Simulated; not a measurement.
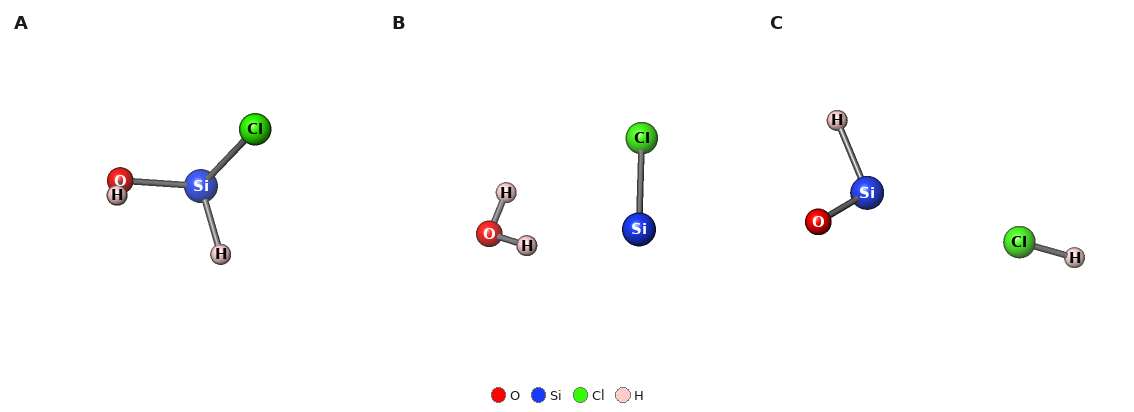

3 stationary structures of one formula. Charge −1, singlet. Geometries: PBE0-D4/def2-TZVPD. Electronic energies: RHF-CCSD(T) (frozen core)/def2-TZVPPD, without zero-point energy. No frequency run is at hand to confirm each as a minimum.

> Which structure is the most stable?

A is lowest (C1); C lies 54.6 kcal/mol above it (Cs), B lies 66.5 kcal/mol above it (Cs).

Run times: 3 timed runs behind this (CCSD(T)/def2-TZVPPD; inputs of 5 atoms) took 28 s to 2 min of wall time each, on 2 threads of Arm Neoverse V2. The hosts were shared, and the program was a development build.
